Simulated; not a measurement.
# YSe3: a trial structure relaxed, part 2 of 2

Aim: relax YSe3 from this start, AlF3 type (R-3c, No. 167), and see where it ends.

DFT PBE, scalar-relativistic, plane waves, PAW. Earlier steps stand in the parts before.

## (4) Full relaxation

input.yaml

```yaml
crystal:
  lattice:
    - [4.5605508216, 2.6330352445, 1.8065907985]
    - [-4.5605508216, 2.6330352445, 1.8065907985]
    - [0.0, -5.266070489, 1.8065907985]
  atoms:
    - { symbol: "Y", position: [0.0, 0.0, 0.0] }
    - { symbol: Se, position: [0.5, 0.0, 0.0] }
    - { symbol: Se, position: [0.0, 0.5, 0.0] }
    - { symbol: Se, position: [0.0, 0.0, 0.5] }
basis:
  ecutwfc: 420
kpoints:
  mp_grid: { grid: [12, 12, 12] }
hamiltonian:
  xc: pbe
scf:
  occupations: { method: gaussian, width: 0.1 }
output:
  forces: true
  stress: true
  eigenvalues: true
relax:
  adjacent_minimum: "off"
  f_tol: 0.01
  max_steps: 80
  cell: { stress_tol: 0.05 }
```

The run is started by

```bash
$ dft run input.yaml --threads 1 --pin off --max-ram 2560MiB --backend cpu --events-out ev --progress --plain --runs-dir out
```

The program printed:

```text
Warning: RAYON_NUM_THREADS=1 ignored (pool sized by the plan → 1); use --threads N
Engine: dft, x86_64-unknown-linux-gnu
Pseudopotentials: kind: paw
Pseudopotential: Y, paw, valence charge 11, recommended cutoff 420 eV (normal), Y.paw
Pseudopotential: Se, paw, valence charge 16, recommended cutoff 420 eV (normal), Se.paw
Functional definition: PBE
  parameter kappa = 0.804
  parameter beta = 0.06672455060314922
  exchange = pbe_x(kappa = kappa, mu = beta*pi^2/3)
  correlation = pbe_c(beta = beta)
Crystal: 4 atoms, lattice volume = 130.162 Å³
Basis set: ecut = 420 eV, 2551 PW (Γ), exchange–correlation on 80×80×80 points (8 copies of the dense FFT grid, shifted against one another)
Bands: 36, of which v1, the nominal top of the filled ones, is band 30 counted from 1 (29 counted from 0)
Symmetry: 12 space group operations
Space group: R-3m (ITA 166), of the structure as read, at distance tolerance 5.1e-5 Å
k-points: 189 of 1728
Non-local potential: Y, projectors of the file, l = 0: 3, l = 1: 2, l = 2: 2, l = 3: 1
Non-local potential: Se, projectors of the file, l = 0: 2, l = 1: 2, l = 2: 3, l = 3: 1
PAW form: soft (Blöchl's): semilocal exchange-correlation on the pseudo side does not see the compensation charge
PAW one-centre angular grid: Y, 590 points (default); XC on 64 Gauss nodes
PAW one-centre angular grid: Se, 590 points (default); XC on 64 Gauss nodes
Initial density: superposition of atomic densities (neutral atoms: chi_scale 0, normalization atom), corrected by the library's trained network
Initial wavefunctions: pseudopotential atomic-orbital guess
Functional: x = pbe(κ = 0.804, μ = 0.2195149727645171), c = pbe(β = 0.06672455060314922)
SCF iter   1: F=—  HF=-20258.738060 eV  |F-HF|=—  |Δ(HF+E_count)|=         —  Δρ=1.71e-3  dr2=3.83e-3  ethr=1.77e-3  ⟨swp⟩=5.9  Hψ=26654  notcnv=0  defer=8
preconditioner: auto → LDOS  [metal: Δε(μ)=0.005 eV  Ē_g=8.074 eV  σ=0.100 eV  W_gap=0.03  n_scr=24 (ndim 8)  ℏωp=14.9 eV  f_vac=0.181  D(μ)=2.76/eV (n_scr^D=12)  β→1.0]
SCF iter   2: F=—  HF=-20258.739452 eV  |F-HF|=—  |Δ(HF+E_count)|=   1.39e-3  Δρ=5.90e-4  dr2=3.25e-4  ethr=6.49e-6  ⟨swp⟩=2.0  Hψ=13882  notcnv=0  defer=21
SCF iter   3: F=—  HF=-20258.739450 eV  |F-HF|=—  |Δ(HF+E_count)|=   2.42e-6  Δρ=1.27e-4  dr2=2.64e-5  ethr=5.50e-7  ⟨swp⟩=2.0  Hψ=12149  notcnv=0  defer=22
SCF iter   4: F=—  HF=-20258.739451 eV  |F-HF|=—  |Δ(HF+E_count)|=   1.67e-6  Δρ=3.79e-5  dr2=1.60e-6  ethr=4.48e-8  ⟨swp⟩=2.0  Hψ=12156  notcnv=0  defer=21
iter 5 did not close the SCF: its close was put off for the readings that it lacked (scf_convergence_deferred on its scf_iter line)
SCF iter   5: F=-20258.739453 eV  HF=-20258.739453 eV  |F-HF|=7.80e-8  |Δ(HF+E_count)|=   2.13e-6  Δρ=8.14e-6  dr2=7.38e-8  ethr=2.72e-9  ⟨swp⟩=2.0  Hψ=12157  notcnv=0  defer=21
SCF iter   6: F=-20258.739453 eV  HF=-20258.739453 eV  |F-HF|=2.31e-9  |Δ(HF+E_count)|=   1.12e-7  Δρ=1.85e-6  dr2=3.72e-9  ethr=1.25e-10  ⟨swp⟩=6.1  Hψ=29591  notcnv=0
SCF 1 converged in 6 iterations: F = -20258.739453 eV  dr2 = 3.72e-9
relax step   1: F+E_penalty+E_count = -20258.73945345 eV  Δ(F+E_penalty+E_count) = +0.000e0 eV  max|allowed force component| = 2.038e-29 eV/Å  Δτ_max = 0.0000 Å  P = -0.540 GPa  Ω = 130.162 Å³  (6 SCF iters, dr2 threshold 1.00e-7 eV, accepted)
Crystal: 4 atoms, lattice volume = 127.779 Å³
Basis set: ecut = 420 eV, 2507 PW (Γ), exchange–correlation on 80×80×80 points (8 copies of the dense FFT grid, shifted against one another)
Initial density: handed on by an earlier stage of this run
Initial wavefunctions: those handed on with the density
iter 1 solved again at ethr=9.08e-6 eV; its pass at ethr=3.10e-3 eV (dr2=5.35e-3 eV) is discarded
SCF iter   1: F=—  HF=-20258.743993 eV  |F-HF|=—  |Δ(HF+E_count)|=         —  Δρ=1.14e-3  dr2=5.58e-3  ethr=9.08e-6  ⟨swp⟩=1.8  Hψ=30712  notcnv=0
preconditioner: auto → LDOS  [metal: Δε(μ)=0.007 eV  Ē_g=8.114 eV  σ=0.100 eV  W_gap=0.04  n_scr=18 (ndim 8)  ℏωp=15.1 eV  f_vac=0.175  D(μ)=2.69/eV (n_scr^D=12)  β→1.0]
SCF iter   2: F=—  HF=-20258.742383 eV  |F-HF|=—  |Δ(HF+E_count)|=   1.61e-3  Δρ=5.45e-4  dr2=5.82e-4  ethr=9.08e-6  ⟨swp⟩=2.0  Hψ=9363  notcnv=0
SCF iter   3: F=—  HF=-20258.742255 eV  |F-HF|=—  |Δ(HF+E_count)|=   1.28e-4  Δρ=6.25e-5  dr2=7.46e-6  ethr=9.86e-7  ⟨swp⟩=2.0  Hψ=9374  notcnv=0
SCF iter   4: F=—  HF=-20258.742261 eV  |F-HF|=—  |Δ(HF+E_count)|=   5.49e-6  Δρ=1.76e-5  dr2=6.33e-7  ethr=6.78e-10  ⟨swp⟩=7.2  Hψ=31054  notcnv=0
SCF iter   5: F=-20258.742261 eV  HF=-20258.742261 eV  |F-HF|=6.14e-9  |Δ(HF+E_count)|=   3.58e-7  Δρ=4.85e-6  dr2=2.52e-8  ethr=6.78e-10  ⟨swp⟩=5.0  Hψ=28243  notcnv=0
SCF 2 converged in 5 iterations: F = -20258.742261 eV  dr2 = 2.52e-8
relax step   2: F+E_penalty+E_count = -20258.74226051 eV  Δ(F+E_penalty+E_count) = -2.807e-3 eV  max|allowed force component| = 3.155e-30 eV/Å  Δτ_max = 0.0000 Å  P = +0.219 GPa  Ω = 127.779 Å³  energy of the carried Pulay correction = +8.632e-5 eV  (5 SCF iters, dr2 threshold 4.00e-7 eV, accepted)
Crystal: 4 atoms, lattice volume = 127.858 Å³
iter 1 solved again at ethr=2.85e-7 eV; its pass at ethr=3.10e-3 eV (dr2=1.68e-4 eV) is discarded
SCF iter   1: F=—  HF=-20258.743522 eV  |F-HF|=—  |Δ(HF+E_count)|=         —  Δρ=2.62e-4  dr2=1.92e-4  ethr=2.85e-7  ⟨swp⟩=3.0  Hψ=33358  notcnv=0
preconditioner: auto → LDOS  [metal: Δε(μ)=0.008 eV  Ē_g=8.130 eV  σ=0.100 eV  W_gap=0.05  n_scr=24 (ndim 8)  ℏωp=15.0 eV  f_vac=0.176  D(μ)=2.75/eV (n_scr^D=12)  β→1.0]
SCF iter   2: F=—  HF=-20258.743488 eV  |F-HF|=—  |Δ(HF+E_count)|=   3.42e-5  Δρ=1.02e-4  dr2=1.69e-5  ethr=2.85e-7  ⟨swp⟩=2.0  Hψ=9305  notcnv=0
SCF iter   3: F=-20258.743485 eV  HF=-20258.743484 eV  |F-HF|=1.06e-7  |Δ(HF+E_count)|=   3.16e-6  Δρ=1.40e-5  dr2=3.31e-7  ethr=5.96e-10  ⟨swp⟩=4.1  Hψ=31198  notcnv=0
SCF 3 converged in 3 iterations: F = -20258.743485 eV  dr2 = 3.31e-7
relax step   3: F+E_penalty+E_count = -20258.74348455 eV  Δ(F+E_penalty+E_count) = -1.224e-3 eV  max|allowed force component| = 7.757e-30 eV/Å  Δτ_max = 0.0000 Å  P = +0.022 GPa  Ω = 127.858 Å³  energy of the carried Pulay correction = +8.406e-5 eV  (3 SCF iters, dr2 threshold 3.52e-7 eV, accepted)
Crystal: 4 atoms, lattice volume = 127.157 Å³
Basis set: ecut = 420 eV, 2495 PW (Γ), exchange–correlation on 80×80×80 points (8 copies of the dense FFT grid, shifted against one another)
iter 1 solved again at ethr=2.24e-7 eV; its pass at ethr=3.10e-3 eV (dr2=1.32e-4 eV) is discarded
SCF iter   1: F=—  HF=-20258.744309 eV  |F-HF|=—  |Δ(HF+E_count)|=         —  Δρ=3.29e-4  dr2=1.40e-4  ethr=2.24e-7  ⟨swp⟩=3.0  Hψ=37815  notcnv=0
preconditioner: auto → LDOS  [metal: Δε(μ)=0.006 eV  Ē_g=8.116 eV  σ=0.100 eV  W_gap=0.03  n_scr=24 (ndim 8)  ℏωp=15.1 eV  f_vac=0.171  D(μ)=2.77/eV (n_scr^D=18)  β→1.0]
SCF iter   2: F=—  HF=-20258.744370 eV  |F-HF|=—  |Δ(HF+E_count)|=   6.14e-5  Δρ=7.85e-5  dr2=1.01e-5  ethr=2.24e-7  ⟨swp⟩=2.0  Hψ=9552  notcnv=0
SCF iter   3: F=—  HF=-20258.744376 eV  |F-HF|=—  |Δ(HF+E_count)|=   6.29e-6  Δρ=2.56e-5  dr2=1.13e-6  ethr=1.72e-8  ⟨swp⟩=2.0  Hψ=12397  notcnv=0
SCF iter   4: F=—  HF=-20258.744376 eV  |F-HF|=—  |Δ(HF+E_count)|=   2.80e-7  Δρ=1.09e-5  dr2=1.32e-7  ethr=1.92e-9  ⟨swp⟩=2.0  Hψ=12396  notcnv=0
SCF iter   5: F=-20258.744376 eV  HF=-20258.744376 eV  |F-HF|=3.83e-9  |Δ(HF+E_count)|=   3.78e-8  Δρ=3.62e-6  dr2=1.37e-8  ethr=7.03e-11  ⟨swp⟩=4.9  Hψ=27315  notcnv=0
SCF 4 converged in 5 iterations: F = -20258.744376 eV  dr2 = 1.37e-8
relax step   4: F+E_penalty+E_count = -20258.74437612 eV  Δ(F+E_penalty+E_count) = -8.916e-4 eV  max|allowed force component| = 4.602e-30 eV/Å  Δτ_max = 0.0000 Å  P = -0.016 GPa  Ω = 127.157 Å³  energy of the carried Pulay correction = +1.109e-4 eV  (5 SCF iters, dr2 threshold 4.15e-8 eV, accepted)
Crystal: 4 atoms, lattice volume = 126.688 Å³
Basis set: ecut = 420 eV, 2483 PW (Γ), exchange–correlation on 80×80×80 points (8 copies of the dense FFT grid, shifted against one another)
iter 1 solved again at ethr=1.75e-7 eV; its pass at ethr=3.10e-3 eV (dr2=1.04e-4 eV) is discarded
SCF iter   1: F=—  HF=-20258.744558 eV  |F-HF|=—  |Δ(HF+E_count)|=         —  Δρ=1.99e-4  dr2=7.52e-5  ethr=1.75e-7  ⟨swp⟩=3.1  Hψ=36002  notcnv=0
preconditioner: auto → LDOS  [metal: Δε(μ)=0.006 eV  Ē_g=8.117 eV  σ=0.100 eV  W_gap=0.03  n_scr=24 (ndim 8)  ℏωp=15.1 eV  f_vac=0.169  D(μ)=2.78/eV (n_scr^D=18)  β→1.0]
SCF iter   2: F=—  HF=-20258.744569 eV  |F-HF|=—  |Δ(HF+E_count)|=   1.09e-5  Δρ=5.87e-5  dr2=6.40e-6  ethr=1.27e-7  ⟨swp⟩=2.0  Hψ=9392  notcnv=0
SCF iter   3: F=—  HF=-20258.744570 eV  |F-HF|=—  |Δ(HF+E_count)|=   4.89e-7  Δρ=1.48e-5  dr2=3.94e-7  ethr=1.09e-8  ⟨swp⟩=2.6  Hψ=11428  notcnv=0
SCF iter   4: F=—  HF=-20258.744570 eV  |F-HF|=—  |Δ(HF+E_count)|=   2.56e-8  Δρ=3.74e-6  dr2=1.62e-8  ethr=6.67e-10  ⟨swp⟩=2.0  Hψ=12396  notcnv=0
SCF iter   5: F=-20258.744570 eV  HF=-20258.744570 eV  |F-HF|=1.31e-10  |Δ(HF+E_count)|=   2.15e-8  Δρ=1.34e-6  dr2=1.78e-9  ethr=1.82e-11  ⟨swp⟩=4.7  Hψ=26336  notcnv=0
SCF 5 converged in 5 iterations: F = -20258.744570 eV  dr2 = 1.78e-9
relax step   5: F+E_penalty+E_count = -20258.74456953 eV  Δ(F+E_penalty+E_count) = -1.934e-4 eV  max|allowed force component| = 5.259e-30 eV/Å  Δτ_max = 0.0000 Å  P = -0.003 GPa  Ω = 126.688 Å³  energy of the carried Pulay correction = +1.289e-4 eV  (5 SCF iters, dr2 threshold 1.07e-8 eV, accepted)
Initial wavefunctions: pseudopotential atomic-orbital guess (no wavefunctions were taken with the density)
iter 1 solved again at ethr=2.01e-8 eV; its pass at ethr=3.10e-3 eV (dr2=1.19e-5 eV) is discarded
SCF iter   1: F=—  HF=-20258.744429 eV  |F-HF|=—  |Δ(HF+E_count)|=         —  Δρ=1.47e-5  dr2=3.48e-8  ethr=2.01e-8  ⟨swp⟩=3.4  Hψ=46400  notcnv=0
preconditioner: auto → LDOS  [metal: Δε(μ)=0.005 eV  Ē_g=8.121 eV  σ=0.100 eV  W_gap=0.03  n_scr=24 (ndim 8)  ℏωp=15.1 eV  f_vac=0.169  D(μ)=2.78/eV (n_scr^D=18)  β→1.0]
SCF iter   2: F=—  HF=-20258.744432 eV  |F-HF|=—  |Δ(HF+E_count)|=   2.97e-6  Δρ=2.86e-6  dr2=1.27e-8  ethr=5.90e-11  ⟨swp⟩=3.0  Hψ=16519  notcnv=0
SCF iter   3: F=—  HF=-20258.744432 eV  |F-HF|=—  |Δ(HF+E_count)|=   4.45e-8  Δρ=1.14e-6  dr2=8.84e-10  ethr=2.15e-11  ⟨swp⟩=2.2  Hψ=13169  notcnv=0
SCF iter   4: F=—  HF=-20258.744432 eV  |F-HF|=—  |Δ(HF+E_count)|=  1.93e-10  Δρ=1.83e-7  dr2=2.36e-11  ethr=1.00e-12  ⟨swp⟩=3.7  Hψ=33073  notcnv=0
SCF iter   5: F=-20258.744432 eV  HF=-20258.744432 eV  |F-HF|=3.64e-12  |Δ(HF+E_count)|=    0.00e0  Δρ=2.60e-8  dr2=1.07e-12  ethr=1.00e-12  ⟨swp⟩=4.0  Hψ=24330  notcnv=0
SCF 6 converged in 5 iterations: F = -20258.744432 eV  dr2 = 1.07e-12
relax step   6: F+E_penalty+E_count = -20258.74443227 eV  Δ(F+E_penalty+E_count) = +1.373e-4 eV  max|allowed force component| = 9.203e-30 eV/Å  Δτ_max = 0.0000 Å  P = -0.003 GPa  Ω = 126.688 Å³  stress off target by 1.63e-2 GPa  SCF on the basis re-selected at this cell (its energy is not comparable with the rows above)  (5 SCF iters)
basis re-selected at this cell: Δ(F+E_penalty+E_count) = +1.373e-4 eV, ΔP = +0.000 GPa vs the last step (what re-selecting the basis moved, of the pressure what is left beyond the Pulay correction that the steps carried, after the strain that the cell walked since its last selection, with what the two solves' SCF thresholds leave and, on support functions, any second-order correction that the steps lacked; it is no measure of the basis error at this ecutwfc). This SCF's stress stands 1.63e-2 GPa from its target on what of the cell is left free (relax.cell.stress_tol is 5.00e-2 GPa) and its largest allowed force component is 9.20e-30 eV/Å (relax.f_tol is 1.00e-2 eV/Å): within both
SCF converged after 5 iterations
Free energy (F): -20258.744432 eV
Harris-Foulkes:  -20258.744432 eV  (|F-HF|=3.64e-12)
Internal energy: -20258.730526 eV  (E = F + TS)
E sigma→0 (E₀):  -20258.737479 eV
Entropy (-TS):   -0.013906 eV (-3.477 meV/atom)
Fermi energy:    6.095941 eV
--- Per-component energies (eV) ---
  E_band       = -1395.038335
  E_kinetic    = 658.083889
  E_local      = -9059.240545  (includes V_loc(G=0)·N_el)
  E_nonlocal   = -1736.888169
  E_hartree    = 4316.217593
  E_xc         = -484.903299
  E_vxc        = -492.048403  (∫ρ·V_xc dr)
  E_paw        = -8559.619720  (= ΣΔE_a)
  E_vpaw       = 602.621508  (= ΣTr[D̂ρ^β])
  E_aug_tail   = -0.001751  (compensation charges beyond the density's cutoff)
  E_ewald      = -5392.378523
  E_smearing   = -0.013906  (= −TS)
  E_closure    = 0.000000  (closes the sum)
  Σ components = -20258.744432   (vs F -20258.744432, Δ=0.00e0)
--- Forces (eV/Å), atoms counted from 1 ---
  atom   1  Y      0.00000000    -0.00000000    -0.00000000
  atom   2  Se    -0.00000000    -0.00000000     0.00000000
  atom   3  Se     0.00000000    -0.00000000     0.00000000
  atom   4  Se     0.00000000     0.00000000     0.00000000
  max |Σ_I F_I| component: 7.36e-30 eV/Å
--- Stress (GPa, compression-positive) ---
        0.003678       0.000000      -0.000000
        0.000000       0.003678      -0.000000
       -0.000000      -0.000000      -0.016316
  P = ⅓ Tr σ = -0.0030 GPa (-0.030 kbar)
--- Band table (eV; the first three rows and the last of 189) ---
  k-point 0: bands = ["-41.4230", "-41.4227", "-41.4227", "-41.4132", "-41.4132", "-41.4060", "-41.3260", "-41.3260", "-41.3257", "-41.2701", "-41.2685", "-41.2685", "-41.2474", "-41.2455", "-41.2455", "-36.6030", "-16.7092", "-16.6430", "-16.6430", "-7.3731", "-5.7203", "-5.7203", "2.5211", "2.5801", "2.5801", "4.4983", "4.4983", "4.5572", "6.8913", "7.2783", "7.6054", "7.6054", "7.6214", "7.6214", "9.4557", "9.4557"]
  k-point 1: bands = ["-41.4230", "-41.4227", "-41.4226", "-41.4132", "-41.4131", "-41.4061", "-41.3260", "-41.3260", "-41.3257", "-41.2701", "-41.2685", "-41.2685", "-41.2474", "-41.2455", "-41.2455", "-36.6031", "-16.7095", "-16.6443", "-16.6430", "-7.3457", "-5.7351", "-5.7273", "2.5392", "2.5794", "2.6086", "4.4175", "4.4855", "4.5233", "6.6895", "7.2195", "7.3674", "7.4470", "7.8641", "7.9373", "9.4646", "9.6054"]
  k-point 2: bands = ["-41.4230", "-41.4227", "-41.4226", "-41.4132", "-41.4127", "-41.4064", "-41.3260", "-41.3259", "-41.3257", "-41.2700", "-41.2685", "-41.2685", "-41.2473", "-41.2456", "-41.2455", "-36.6032", "-16.7104", "-16.6478", "-16.6428", "-7.2672", "-5.7795", "-5.7464", "2.5175", "2.5775", "2.7692", "4.2170", "4.3197", "4.5920", "6.2018", "6.7573", "7.3693", "7.6132", "8.1984", "8.2153", "9.4847", "9.7994"]
  k-point 188: bands = ["-41.4228", "-41.4228", "-41.4225", "-41.4155", "-41.4084", "-41.4084", "-41.3260", "-41.3258", "-41.3258", "-41.2690", "-41.2690", "-41.2683", "-41.2467", "-41.2467", "-41.2449", "-36.6047", "-16.7161", "-16.6708", "-16.6708", "-6.4086", "-6.4086", "-5.0845", "0.9492", "1.6273", "1.6273", "3.1647", "3.1647", "5.0309", "6.9273", "6.9273", "7.7717", "9.6364", "9.6904", "10.0054", "10.0054", "13.0569"]
--- Relaxed structure (5 steps of the walk, 5 accepted, 1 SCFs on fresh bases) ---
  F+E_penalty+E_count = -20258.74443227 eV   max|allowed force component| = 9.203e-30 eV/Å   (the final SCF, on the basis selected at the relaxed cell)
  cell:  # Å, volume = 126.6881 Å³
    - [4.559248839878358, 2.632283545006259, 1.759376305046314]
    - [-4.559248839878358, 2.632283545006259, 1.759376305046314]
    - [2.7198978009462308e-18, -5.264567090012518, 1.759376305046314]
  atoms:
    - { symbol: Y, position: [-1.6825048488984866e-34, -1.678105869249136e-34, -1.703163127836222e-34] }
    - { symbol: Se, position: [0.5, -2.7755575615628914e-17, 0.0] }
    - { symbol: Se, position: [-2.7755575615628914e-17, 0.5, 0.0] }
    - { symbol: Se, position: [0.0, 0.0, 0.5] }
```

It took 2.1 min on 1 thread of Intel Xeon 6975P-C (Granite Rapids), shared host; peak memory 0.89 GiB.

Step by step:

| step | energy from step 1 (eV/cell) | largest force component (eV/Å) | pressure (GPa) | volume (Å³) |
| --- | --- | --- | --- | --- |
| 1 | 0.0000 | 0.0000 | -0.54 | 130.16 |
| 2 | -0.0028 | 0.0000 | 0.22 | 127.78 |
| 3 | -0.0040 | 0.0000 | 0.02 | 127.86 |
| 4 | -0.0049 | 0.0000 | -0.02 | 127.16 |
| 5 | -0.0051 | 0.0000 | 0.00 | 126.69 |
| 6 | -0.0050 | 0.0000 | 0.00 | 126.69 |

Step 1 is the start. Step 6 repeats the geometry before it on a plane-wave basis chosen anew for that cell, so its energy need not be comparable with the rows above.

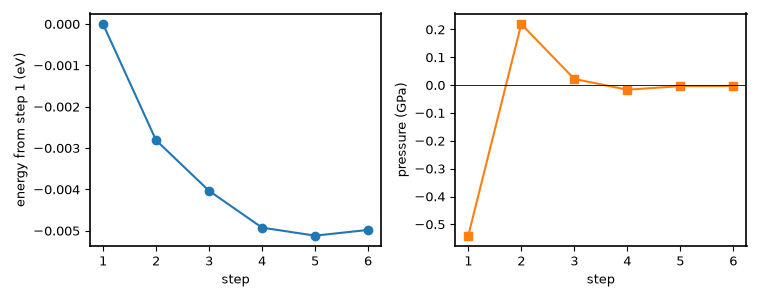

Energy and pressure along the relaxation.

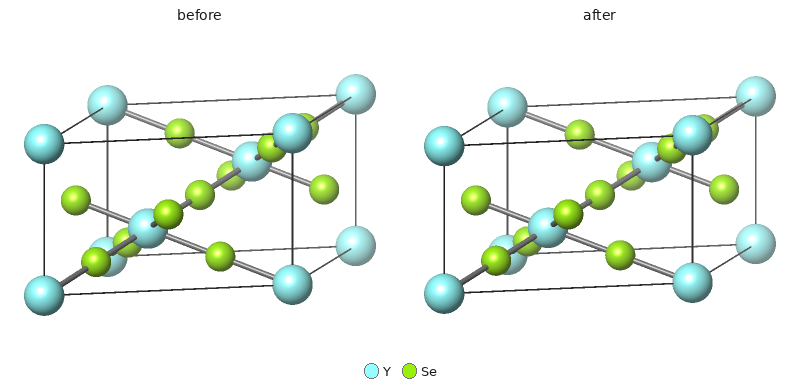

Before and after, at one scale. The change is too small to see at this scale.

Lengths and angles in the start's conventional setting:

|  | before | after | change |
| --- | --- | --- | --- |
| a (Å) | 9.121 | 9.118 | 0.0 % |
| b (Å) | 9.121 | 9.118 | 0.0 % |
| c (Å) | 5.420 | 5.278 | -2.6 % |
| volume (Å³/atom) | 32.54 | 31.67 | -2.7 % |
| shortest distance (Å) | 2.784 | 2.775 | -0.3 % |
| space group (0.01 Å) | R-3m | R-3m | same |

The run keeps the 12 symmetry operations of the start, so it could not have lowered the symmetry.

## (5) Results

What follows sums up all 2 parts. Changes of volume or cell count from the first structure of part 1.

Formation energies count from the elements, computed with the same settings in runs not shown here.

| quantity | value |
| --- | --- |
| cell (conventional) | a = 9.118 Å, b = 9.118 Å, c = 5.278 Å, α = 90.00°, β = 90.00°, γ = 120.00° |
| space group | R-3m (No. 166) |
| volume | 31.67 Å³/atom |
| gap on the mesh | none (metal) |
| formation energy from the elements | -0.708 eV/atom |

**Reading.** The structure ended in another space group than at the start: R-3c to R-3m. With -0.71 eV/atom it lies under the elements, which doesn't yet make it stable against other compounds of them. Spin polarisation is off in the runs that give these values; a magnetic solution could lie lower.
